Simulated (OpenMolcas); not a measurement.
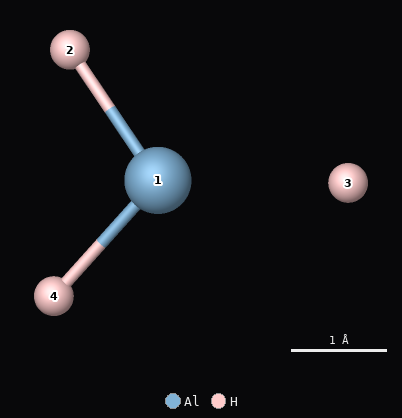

Fig. 1: The input geometry (ball-and-stick view, seen at a tilt; atoms are numbered from 1 in the order of the input). Sticks mark near contacts.

Run report: AlH₃ (charge −1), single-point calculation

AlH₃, charge −1, multiplicity 2, computed with HF/3-21G, UHF (OpenMolcas 26.06).

A bond length was changed on purpose from its optimised value.

**Output**
```
--- Start Module: gateway ---

                                              &GATEWAY

                       available to each process: 1.9 GB of memory, 1 thread

 Basis Set     1 Label: AL.3-21G
 Basis set is read from library:.
 basistype.tbl is not found

 Basis Set     2 Label: H.3-21G
 Basis set is read from library:.
 basistype.tbl is not found

++    Symmetry information:
      ---------------------

                    Character Table for C1

                             E
                    a        1  x, y, xy, Rz, z, xz, Ry, yz, Rx, I
--

++    Basis set information:
      ----------------------

      Basis set label: AL.3-21G.........

      Electronic valence basis set:
      ------------------
      Associated Effective Charge  13.000000 au
      Associated Actual Charge     13.000000 au
      Nuclear Model: Point charge

      Shell  nPrim  nBasis  Cartesian Spherical Contaminant
         s       9       4        X
         p       6       3        X

      Basis set label: H.3-21G.........

      Electronic valence basis set:
      ------------------
      Associated Effective Charge   1.000000 au
      Associated Actual Charge      1.000000 au
      Nuclear Model: Point charge

      Shell  nPrim  nBasis  Cartesian Spherical Contaminant
         s       3       2        X
--

++    Molecular structure info:
      -------------------------

                    ************************************************
                    **** Cartesian Coordinates / bohr, angstrom ****
                    ************************************************

     Center  Label                x              y              z                     x              y              z
        1      AL1              1.942565       3.013229      -1.256689              1.027961       1.594532      -0.665011
        2      H2               3.138724       3.577728       1.637805              1.660941       1.893252       0.866689
        3      H3              -2.551338      -1.292308       0.095431             -1.350110      -0.683860       0.050500
        4      H4               4.210822       1.159578      -2.504720              2.228271       0.613622      -1.325441

                    ***************************************
                    *    InterNuclear Distances / bohr    *
                    ***************************************

               1 AL1           2 H2            3 H3            4 H4
    1 AL1      0.000000
    2 H2       3.182381        0.000000
    3 H3       6.368755        7.646762        0.000000
    4 H4       3.184116        4.915014        7.648486        0.000000

                    *******************************************
                    *    InterNuclear Distances / angstrom    *
                    *******************************************

               1 AL1           2 H2            3 H3            4 H4
    1 AL1      0.000000
    2 H2       1.684043        0.000000
    3 H3       3.370200        4.046492        0.000000
    4 H4       1.684962        2.600913        4.047405        0.000000
--

            Nuclear Potential Energy             10.67394996 au

--- Stop Module: gateway /rc=_RC_ALL_IS_WELL_ ---

--- Start Module: seward ---

                                              &SEWARD

                       available to each process: 1.9 GB of memory, 1 thread

               SEWARD will generate:
                  Multipole Moment integrals up to order  2
                  Kinetic Energy integrals
                  Nuclear Attraction integrals (point charge)
                  One-Electron Hamiltonian integrals
                  Velocity integrals
                  Orbital angular momentum around (  1.9080   2.8253  -1.1560 )
                  Velocity quadrupole around (  1.9080   2.8253  -1.1560 )
                  Two-Electron Repulsion integrals

                   Integrals are discarded if absolute value <: 1.00E-14
                   Integral cutoff threshold is set to       <: 1.00E-16

            Nuclear Potential Energy             10.67394996 au

      Basis set specifications :
      Symmetry species         a
      Basis functions           19

--- Stop Module: seward /rc=_RC_ALL_IS_WELL_ ---
--- Module seward spent 1 second ---

--- Start Module: scf ---

                                                &SCF

                       available to each process: 1.9 GB of memory, 1 thread

++    Input section:
      --------------

      Header of the integral files:

      Cartesian coordinates in angstrom:
      -----------------------------------------------------
      No.  Label        X            Y            Z
      -----------------------------------------------------
       1   AL1        1.02796100   1.59453200  -0.66501100
       2   H2         1.66094100   1.89325200   0.86668900
       3   H3        -1.35011000  -0.68386000   0.05050000
       4   H4         2.22827100   0.61362200  -1.32544100
      -----------------------------------------------------
      Nuclear repulsion energy =   10.67394996
--

++    Orbital specifications:
      -----------------------

      Symmetry species               1
                                     a
      Frozen orbitals                0
      Start temperature = 0.500
      End temperature   = 0.010
      Temperature Factor= 0.460
      Deleted orbitals               0
      Total number of orbitals      19
      Number of basis functions     19
--

      Molecular charge                          -1.000

++    Optimization specifications:
      ----------------------------

      SCF Algorithm: Conventional USCF
      D(i)-D(i-1) density differences are used
      Number of density matrices in core                 5
      Maximum number of NDDO SCF iterations            400
      Maximum number of HF SCF iterations              400
      Threshold for SCF energy change             1.00E-10
      Threshold for density matrix                1.00E-07
      Threshold for Fock matrix                   1.00E-07
      Threshold for linear dependence             1.00E-09
      Threshold at which DIIS is turned on        1.50E-01
      Maximum depth in the DIIS procedure                5
      Maximum depth in the BFGS Hessian update          30
      Threshold at which QNR/C2DIIS is turned on  7.50E-02
      Threshold for Norm(delta) (QNR/C2DIIS)      1.00E-05
      All orbitals punched on: UHFORB
--

      Input vectors read from INPORB
      Orbital file label: *Guess orbitals

++ Convergence information
                               UHF SCF        iterations: Energy and convergence statistics

Iter     Tot. SCF        One-elec.       Two-elec.     Energy      Max Dij or  Max Fij      DNorm      TNorm      AccCon     Time
         Energy          Energy          Energy        Change      Delta Norm                                                in Sec.
   1  -240.740698233  -361.707592663   110.292944470   0.00E+00    1.34E-01*   6.21E-01*    5.64E+00   4.97E+01   None         0.
   2  -240.903174774  -359.986487646   108.409362913  -1.62E-01*   4.64E-02*   2.69E-02*    3.62E+00   4.92E+01   EDIIS        0.
   3  -241.681828430  -360.644404865   108.288626476  -7.79E-01*   8.73E-02*   2.53E-02*    2.69E+00   4.92E+01   EDIIS        0.
   4  -242.036664604  -361.200910693   108.490296130  -3.55E-01*   1.27E-01*   1.91E-02*    1.51E+00   4.93E+01   EDIIS        0.
   5  -242.135322136  -361.371641578   108.562369483  -9.87E-02*   1.19E-01*   1.79E-02*    6.07E-01   4.93E+01   EDIIS        0.
   6  -242.171746752  -361.443414663   108.597717951  -3.64E-02*   1.44E-01*   2.07E-02*    4.14E-01   4.93E+01   EDIIS        0.
   7  -242.176664378  -361.558077574   108.707463237  -4.92E-03*   1.12E-01*   1.65E-02*    1.87E-01   4.93E+01   EDIIS        0.

       Fermi aufbau procedure completed!
      nOcc(alpha)=    9
      nOcc(beta) =    8

   8  -242.179858434  -361.616884682   108.763076289  -3.19E-03*   4.45E-02*   8.08E-02*    1.53E-01   4.94E+01   c2DIIS       0.
   9  -242.184695019  -361.814457522   108.955812544  -4.84E-03*   5.50E-02*   9.54E-03*    2.37E-01   4.94E+01   QNRc2DIIS    0.
  10  -242.185285353  -361.838949863   108.979714550  -5.90E-04*   7.78E-02*   3.80E-03*    7.96E-02   4.94E+01   QNRc2DIIS    0.
  11  -242.185590623  -361.830133305   108.970592723  -3.05E-04*   1.77E-02*   1.40E-03*    1.05E-01   4.94E+01   QNRc2DIIS    0.
  12  -242.185615697  -361.827828628   108.968262971  -2.51E-05*   3.44E-02*   1.43E-03*    1.97E-02   4.94E+01   QNRc2DIIS    0.
  13  -242.185647391  -361.829539669   108.969942319  -3.17E-05*   1.26E-02*   3.12E-04*    3.58E-02   4.94E+01   QNRc2DIIS    0.
  14  -242.185650270  -361.834270239   108.974670009  -2.88E-06*   1.41E-03*   1.38E-04*    1.32E-02   4.94E+01   QNRc2DIIS    0.
  15  -242.185650523  -361.834515919   108.974915437  -2.53E-07*   2.18E-03*   8.08E-05*    2.43E-03   4.94E+01   QNRc2DIIS    0.
  16  -242.185650717  -361.834815031   108.975214355  -1.95E-07*   2.99E-04*   3.24E-05*    4.04E-03   4.94E+01   QNRc2DIIS    0.
  17  -242.185650726  -361.834815481   108.975214795  -9.21E-09*   5.71E-04*   2.37E-05*    4.02E-04   4.94E+01   QNRc2DIIS    0.
  18  -242.185650736  -361.834785778   108.975185083  -9.47E-09*   1.04E-04*   4.79E-06*    7.03E-04   4.94E+01   QNRc2DIIS    0.
  19  -242.185650736  -361.834785563   108.975184867  -3.94E-10*   6.45E-06    9.22E-07*    1.59E-04   4.94E+01   QNRc2DIIS    0.
  20  -242.185650736  -361.834787447   108.975186751  -7.28E-12    2.14E-06    2.16E-07*    1.29E-05   4.94E+01   QNRc2DIIS    0.
  21  -242.185650736  -361.834787409   108.975186713  -7.11E-13    1.13E-06    6.79E-08     3.39E-06   4.94E+01   QNRc2DIIS    0.

       Convergence after  21 Iterations
--

 *****************************************************************************************************************************
 *                                             SCF/KS-DFT Program, Final results                                             *
 *                                                       Final Results                                                       *
 *****************************************************************************************************************************

::    Total SCF energy                               -242.1856507362
      One-electron energy                            -361.8347874091
      Two-electron energy                             108.9751867133
      Nuclear repulsion energy                         10.6739499596
      Kinetic energy (interpolated)                   242.0218360686
      Virial theorem                                    1.0006768590
      Total spin, S(S+1)                                1.1739945098
      Total spin, S                                     0.6933124108
      Max non-diagonal density matrix element           0.0000003856
      Max non-diagonal Fock matrix element              0.0000000862

      All orbitals with orbital energies smaller than  E(LUMO)+0.5 are printed

++    Molecular orbitals:
      -------------------

      Title: UHF orbitals (alpha)

      Molecular orbitals for symmetry species 1: a

          Orbital            1         2         3         4         5         6         7         8         9        10
          Energy          -57.8230   -4.6306   -2.9359   -2.9321   -2.9294   -0.3224   -0.3070   -0.1829   -0.0516    0.2545
          Occ. No.          1.0000    1.0000    1.0000    1.0000    1.0000    1.0000    1.0000    1.0000    1.0000    0.0000

          Orbital           11        12        13        14        15        16
          Energy            0.3414    0.4109    0.5017    0.5890    0.5907    0.6267
          Occ. No.          0.0000    0.0000    0.0000    0.0000    0.0000    0.0000

--

      All orbitals with orbital energies smaller than  E(LUMO)+0.5 are printed

++    Molecular orbitals:
      -------------------

      Title: UHF orbitals (beta)

      Molecular orbitals for symmetry species 1: a

          Orbital            1         2         3         4         5         6         7         8         9        10
          Energy          -57.8222   -4.6289   -2.9345   -2.9315   -2.9279   -0.3106   -0.1790   -0.0350    0.2184    0.2882
          Occ. No.          1.0000    1.0000    1.0000    1.0000    1.0000    1.0000    1.0000    1.0000    0.0000    0.0000

          Orbital           11        12        13        14        15        16
          Energy            0.3455    0.4109    0.5193    0.5961    0.6089    0.6196
          Occ. No.          0.0000    0.0000    0.0000    0.0000    0.0000    0.0000

--

++    Molecular charges:
      ------------------

      Mulliken charges per centre and basis function type
      ---------------------------------------------------

                            AL1                     H2                      H3                      H4
                     alpha        beta       alpha        beta       alpha        beta       alpha        beta
      1s           2.7406      2.7050      0.6765      0.6669      0.9891      0.0869      0.6765      0.6669
      2px          1.2311      1.5714      0.0000      0.0000      0.0000      0.0000      0.0000      0.0000
      2pz          1.3579      1.2096      0.0000      0.0000      0.0000      0.0000      0.0000      0.0000
      2py          1.3284      1.0932      0.0000      0.0000      0.0000      0.0000      0.0000      0.0000
      Total        6.6579      6.5792      0.6765      0.6669      0.9891      0.0869      0.6765      0.6669
      Total             13.2372                  1.3434                  1.0760                  1.3434

      Charge           -0.2372                 -0.3434                 -0.0760                 -0.3434

      Total electronic charge=   17.000000

      Total            charge=   -1.000000
--

++    Molecular orbitals:
      -------------------

      Title: Natural orbitals

      Molecular orbitals for symmetry species 1: a

          Orbital            1         2         3         4         5         6         7         8         9        10
          Energy          -57.8226   -4.6278   -2.9309   -2.9306   -2.9325   -0.1821   -0.3110   -0.0416    0.0101    0.2405
          Occ. No.          2.0000    2.0000    2.0000    2.0000    2.0000    2.0000    1.9997    1.7594    1.0000    0.2406

          Orbital           11        12        13        14        15        16        17        18        19
          Energy            0.5911    0.6932    0.5954    0.5535    0.5672    0.5081    1.2694    1.3740    1.4432
          Occ. No.          0.0003    0.0000    0.0000    0.0000    0.0000    0.0000    0.0000    0.0000    0.0000

--

++    Molecular properties:
      ---------------------

      Charge (e):
                      =   -1.0000
      Dipole Moment (debye):
      Origin of the operator (angstrom)=    1.0097    1.4951   -0.6117
                   X=  7.0930E-01               Y=  8.2915E-01               Z= -2.9765E-01           Total=  1.1310E+00
      Center of Charge (angstrom)
                     X=    0.86199094               Y=    1.32246594               Z=   -0.54974403
      Quadrupole Moment (debye*angstrom):
      Origin of the operator (angstrom)=    1.0097    1.4951   -0.6117
                  XX= -2.9140E+01              XY=  7.6650E-01              XZ= -1.0313E+00              YY= -2.4488E+01
                  YZ= -1.1902E+00              ZZ= -2.6437E+01
      In traceless form (debye*angstrom)
                  XX= -3.6778E+00              XY=  1.1498E+00              XZ= -1.5469E+00              YY=  3.3013E+00
                  YZ= -1.7853E+00              ZZ=  3.7659E-01
--

--- Stop Module: scf /rc=_RC_ALL_IS_WELL_ ---
--- Module scf spent 1 second ---

.##################.
.# Happy landing! #.
.##################.

    Timing: Wall=3.35 User=2.53 System=0.66
```

This output came from the following input.

**The input**
```
&GATEWAY
 BasLib=$CurrDir
 Coord=coord.xyz
 Basis=3-21G
 Group=NoSym

&SEWARD

&SCF
 UHF
 Charge=-1
 Spin=2
 Thresholds=1e-10 1e-07 1e-07 1e-05
 PrOrbitals=1 1
```

**File coord.xyz**
```
4

Al     1.027961     1.594532    -0.665011
H      1.660941     1.893252     0.866689
H     -1.350110    -0.683860     0.050500
H      2.228271     0.613622    -1.325441
```

Run as:
```bash
export MOLCAS_MEM=1860
pymolcas mol.input > mol.log
```

**Summary**

```csv
quantity,value
outcome,converged
total energy,−242.185651 hartree
basis functions,19
⟨S²⟩,1.174
hardware,"1 thread of Intel Xeon (Sapphire Rapids), 16 GiB of memory available, shared host"
wall time,3.9 s
peak memory,0.37 GiB
```

The record of the run, not the program, notes: spin contamination. ⟨S²⟩ is 1.17 against 0.75 for a pure state: the solution is spin-contaminated.
